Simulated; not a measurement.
**CmCl3: density, localisation and related maps**

The calculation's input:

```
crystal:
  lattice:
    - [5.4222700296, -1.0e-10, 5.4222700297]
    - [-1.0e-10, 5.4222700296, 5.4222700297]
    - [-1.0e-10, -1.0e-10, 10.8445400593]
  atoms:
    - { symbol: Cm, position: [0.0147539683, 0.0, -0.0073769841], spin: 7.25 }
    - { symbol: Cl, position: [0.5, 0.0, 0.75] }
    - { symbol: Cl, position: [0.0, 0.0, 0.25] }
    - { symbol: Cl, position: [0.0, 0.5, 0.75] }
    - { symbol: Cm, position: [0.0, 0.0, 0.5], spin: -7.25 }
    - { symbol: Cl, position: [0.5, 0.0, 0.25] }
    - { symbol: Cl, position: [0.0, 0.0, 0.75] }
    - { symbol: Cl, position: [0.0, 0.5, 0.25] }
basis:
  ecutwfc: 420
  ecutrho_ratio: 4
kpoints:
  mp_grid: { grid: [4, 4, 2] }
hamiltonian:
  xc: pbe
scf:
  occupations: { method: gaussian, width: 0.05 }
  lower_state_search: "off"
output:
  forces: true
  stress: true
  eigenvalues: true
  populations: true
  write_density: true
  write_potential: true
  elf: true
  volumetric_format: npy
magnetization:
  spin_polarized: true
checkpoint:
  read: start.run
  write: ck
  compress: false
  write_wavefunctions: false
  write_every: 100000
```

Run with:

```sh
dft run input.yaml --threads 2 --pin off --max-ram 3072MiB --backend cpu --events-out ev --progress --plain --runs-dir out
```

Below, planes, directions and counts refer to the conventional cell (a = 7.67 Å, b = 7.67 Å, c = 10.84 Å, α = 90.00°, β = 90.00°, γ = 90.00°).

Space group I4mm; started from the ReO3 prototype, which need not be the ambient phase; changed on purpose from its base cell (atom 1 (Cm) moved 0.08 A along x); not relaxed (largest force 0.6 eV/Å); the SCF solution may not be the lowest one; no Hubbard U on the f states and no spin–orbit coupling; spin-polarised.

All numbers below come from DFT PBE, scalar-relativistic, plane waves, PAW.

In a PAW calculation such maps are meaningful between the atoms, not at the nuclei.

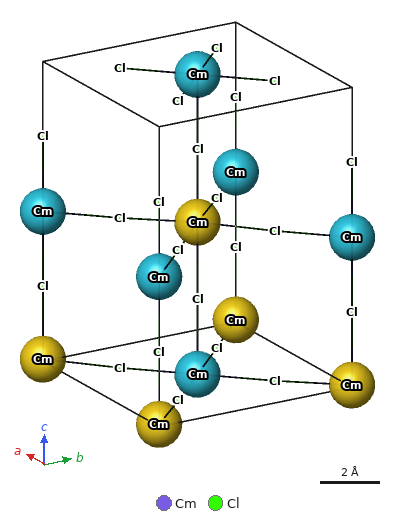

Figure 1. Isosurfaces of the magnetisation density (up minus down) at +0.8 (yellow) and −0.8 e/Å³ (cyan), seen at an oblique angle. Sticks mark near contacts.

Q: Describe the spin distribution.

A: The largest spin moments sit on Cm: +6.5 μB (×2) and −6.6 μB (×2) in one cell of 16 atoms: ferrimagnetic (opposed moments on unlike sites) in this solution. The cell of the calculation (8 atoms) carries 0.0 μB of net spin moment.

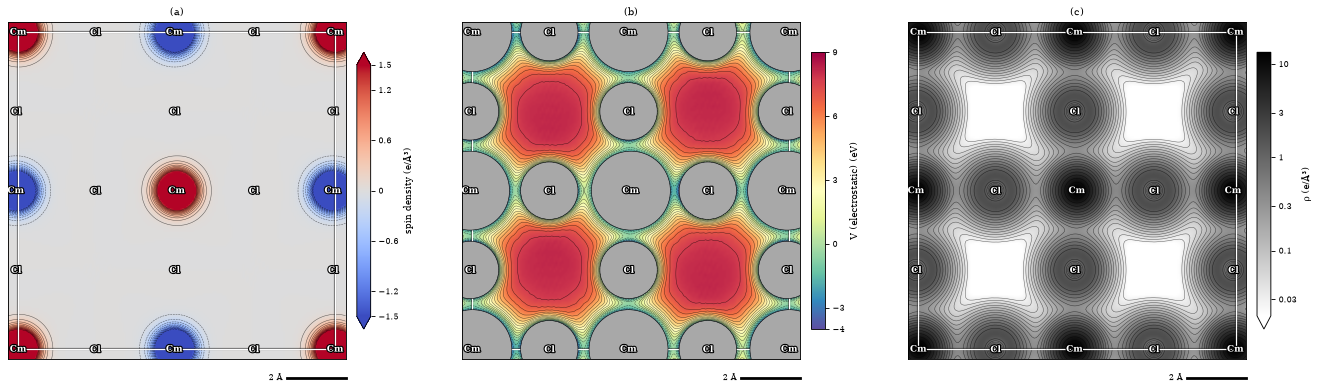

Figure 2. (a) magnetisation density (up minus down); (b) electrostatic potential energy of an electron; (c) valence pseudo-density on the (110) plane of the conventional cell. Grey discs cover the atomic cores in the potential map.

Q: Read the bonding off the picture.

A:
- The plane passes through Cm and Cl nuclei.
- Cm–Cl (2.63 Å): the density is about 0.41 e/Å³ at the midpoint.
- Cm–Cl (2.71 Å): ρ is about 0.34 e/Å³ halfway.
- Cm–Cl (2.79 Å): ρ is about 0.29 e/Å³ halfway.
- Between the atoms the lowest density in this plane is 0.003 e/Å³.
- Outside the cores the potential energy rises away from the atoms and is highest about 2.5 Å from the nearest atoms; its zero is arbitrary.

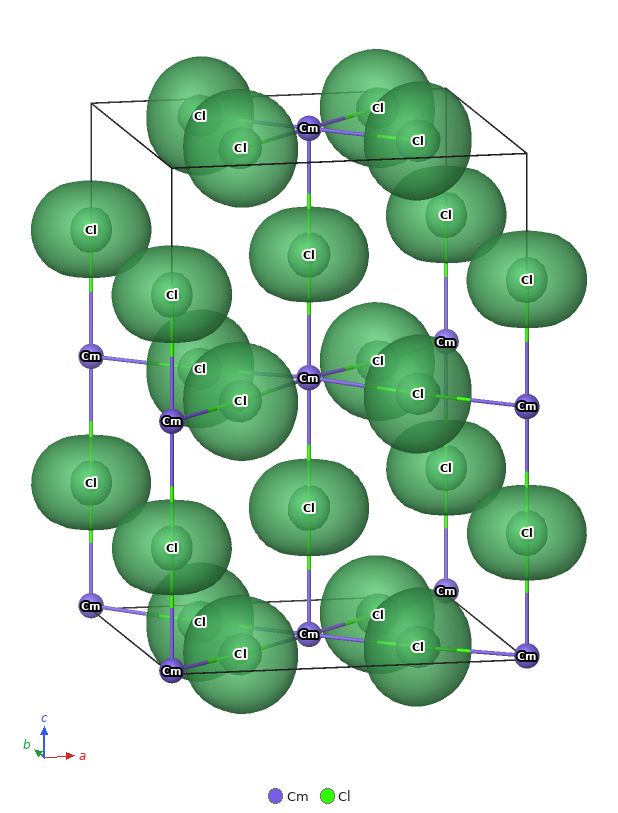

Figure 3. Isosurface of the ELF at 0.75 (green), seen slightly off an axis. Only the valence region is drawn (cores and ρ < 0.01 e/Å³ removed). Sticks mark near contacts.

Q: Identify the bonds, lone pairs and shells in this picture.

A: The surface consists of twelve regions wrapped around Cl (the valence shell of each), counted in one cell of 16 atoms. Regions shared between cells count once.


Cm–Cl (2.63 Å): the ELF peaks at about 0.85 in the valence shell of Cl, 0.7 Å from its nucleus, and drops to about 0.20 between the two atoms (no localised pair shows between them). Cm–Cl (2.71 Å): the ELF peaks at about 0.85 in the valence shell of Cl, 0.8 Å from its nucleus, and drops to about 0.15 between the two atoms: no shared electron pair shows on this line.
